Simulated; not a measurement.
CH4AlLi: several calculations on one system

**1. Relaxation**

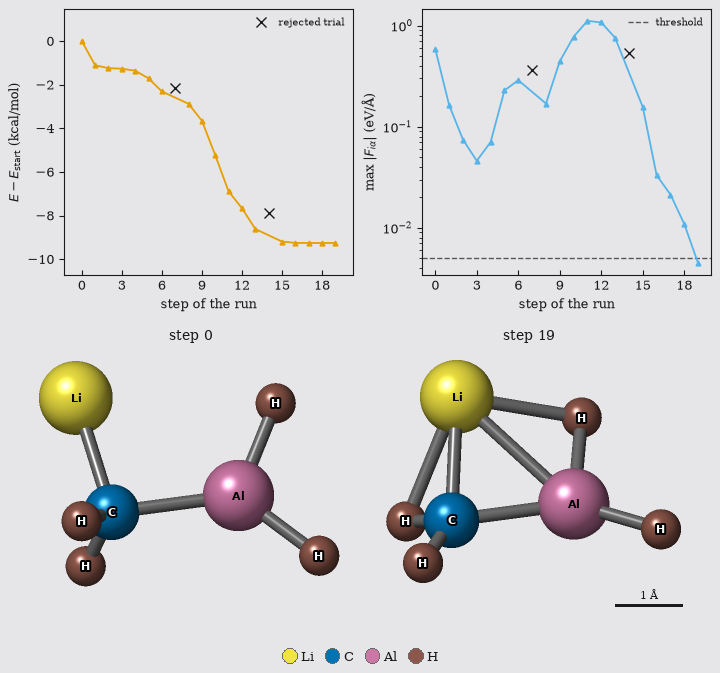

First and last geometry of a relaxation of CH4AlLi, with the history of the run. The picture is a ball-and-stick view, seen at a tilt.

These are results of an electronic-structure code, RKS PBE0-D4/def2-TZVP, not measurements.

Input file:
```yaml
crystal:
  periodic: [false, false, false]
  atoms:
    - {symbol: Li, position_ang: [-2.049490, 0.491820, -0.005720]}
    - {symbol: C, position_ang: [-0.451980, -0.349120, -0.722190]}
    - {symbol: Al, position_ang: [0.795240, 0.201710, 0.625490]}
    - {symbol: H, position_ang: [-0.607870, -1.433440, -0.818730]}
    - {symbol: H, position_ang: [-0.263040, 0.036080, -1.734560]}
    - {symbol: H, position_ang: [0.247230, 1.087710, 1.827670]}
    - {symbol: H, position_ang: [2.329920, -0.034760, 0.828050]}
basis:
  gaussian: {orbitals: def2-TZVP}
hamiltonian: {xc: pbe0, dispersion: d4}
relax: {f_tol: 0.005, max_steps: 200}
```

Did the run converge, and what did it change?

Answer. It converged. After 17 accepted moves (19 points after the start) the energy has fallen by 9.26 kcal/mol. Largest force component: 0.59 eV/Å at the start, 0.0045 eV/Å at the end. The line search rejected the trial steps at points 7, 14 of the run, counted from 0. H5 moves most after the best rigid fit: 0.73 Å. By element the largest moves are H 0.73 Å, Li 0.65 Å, C 0.19 Å, Al 0.13 Å. Near-neighbour distances that change, for instance: Li1–H6 2.999 → 1.946 Å, Li1–H5 2.527 → 2.015 Å, Li1–Al3 2.928 → 2.450 Å, Al3–H6 1.591 → 1.666 Å. New bonds form: Li1–H6 (3.00 → 1.95 Å). Among the angles between lasting bonds that change: Li1–C2–H4 110.0° → 146.5°, Li1–C2–H5 109.2° → 74.3°, Li1–C2–Al3 98.7° → 78.5°. The run took about 70 core-seconds on a shared host.

**2. Scan**

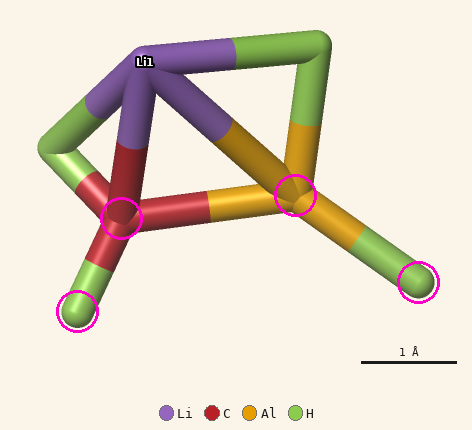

CH₄AlLi: the Al3–H7 distance and the C2–H4 distance are varied on a grid, with the rest of the molecule carried along rigidly. The picture shows the minimum geometry. The ringed atoms are those of the scanned coordinate. The picture is a stick view, seen at a tilt.

Computed with an electronic-structure code: r2SCAN-D4, basis def2-TZVPP, on geometries moved rigidly from the minimum at PBE0-D4/def2-TZVP. Energies are counted from the PBE0-D4/def2-TZVP minimum geometry at the same level.

Input file:
```yaml
crystal:
  periodic: [false, false, false]
  atoms:
    - {symbol: Li, position_ang: [-1.569311, 0.569690, 0.422075]}
    - {symbol: C, position_ang: [-0.339819, -0.518179, -0.739427]}
    - {symbol: Al, position_ang: [0.847864, 0.177214, 0.505089]}
    - {symbol: H, position_ang: [-0.167838, -1.470263, -1.235878]}
    - {symbol: H, position_ang: [-0.908716, 0.130024, -1.430080]}
    - {symbol: H, position_ang: [-0.007141, 1.423550, 1.207099]}
    - {symbol: H, position_ang: [2.144971, -0.312036, 1.271132]}
basis:
  gaussian: {orbitals: def2-TZVPP}
hamiltonian: {xc: r2scan, dispersion: d4}
```

Q: Predict the energy profile on a grid with rows 1.362, 1.430, 1.529, 1.645, 1.774, 1.912, 2.059 and columns 0.892, 0.958, 1.056, 1.170, 1.296, 1.432, 1.577 (Al3–H7 distance (Å); C2–H4 distance (Å)).

A: Rows: Al3–H7 distance (Å); columns: C2–H4 distance (Å); values in eV.

```csv
,0.892,0.958,1.056,1.170,1.296,1.432,1.577
1.362,1.410,0.810,0.459,0.539,0.944,1.541,2.226
1.430,1.159,0.559,0.208,0.289,0.695,1.292,1.978
1.529,0.988,0.388,0.038,0.119,0.525,1.124,1.810
1.645,0.991,0.391,0.041,0.123,0.530,1.129,1.817
1.774,1.156,0.556,0.207,0.289,0.697,1.297,1.986
1.912,1.440,0.841,0.492,0.575,0.983,1.584,2.275
2.059,1.805,1.206,0.857,0.941,1.350,1.952,2.644
```

In pairs of (Al3–H7 distance (Å); C2–H4 distance (Å)): the lowest computed point lies at (1.529, 1.056) (0.038 eV), the highest at (2.059, 1.577) (2.644 eV).  Over the ranges scanned the energy rises more along the second axis, the C2–H4 distance.

**3. Energy map**

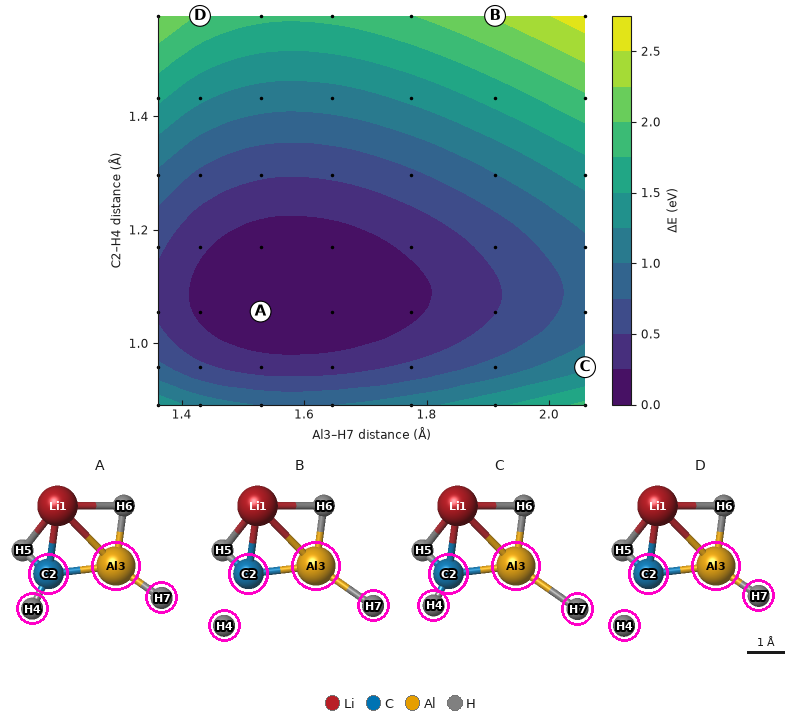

A scan of CH₄AlLi: the Al3–H7 distance and the C2–H4 distance are varied on a grid, with the rest of the molecule carried along rigidly. The map is interpolated between the computed points (dots). The lettered frames are marked on it. Style: ball-and-stick. Shown face on. The ringed atoms are those of the scanned coordinates.

Computed with an electronic-structure code: r2SCAN-D4, basis def2-TZVPP, on geometries moved rigidly from the minimum at PBE0-D4/def2-TZVP. Energies are counted from the PBE0-D4/def2-TZVP minimum geometry at the same level.

What does the map show?

In pairs of (Al3–H7 distance (Å); C2–H4 distance (Å)): the lowest computed point lies at (1.529, 1.056) (0.038 eV), the highest at (2.059, 1.577) (2.644 eV).  Over the ranges scanned the energy rises more along the second axis, the C2–H4 distance. The frames lie at A (1.529, 1.056): 0.038 eV, B (1.912, 1.577): 2.275 eV, C (2.059, 0.958): 1.206 eV, D (1.430, 1.577): 1.978 eV.

The computed points:

Rows: Al3–H7 distance (Å); columns: C2–H4 distance (Å); values in eV.

```csv
,0.892,0.958,1.056,1.170,1.296,1.432,1.577
1.362,1.410,0.810,0.459,0.539,0.944,1.541,2.226
1.430,1.159,0.559,0.208,0.289,0.695,1.292,1.978
1.529,0.988,0.388,0.038,0.119,0.525,1.124,1.810
1.645,0.991,0.391,0.041,0.123,0.530,1.129,1.817
1.774,1.156,0.556,0.207,0.289,0.697,1.297,1.986
1.912,1.440,0.841,0.492,0.575,0.983,1.584,2.275
2.059,1.805,1.206,0.857,0.941,1.350,1.952,2.644
```
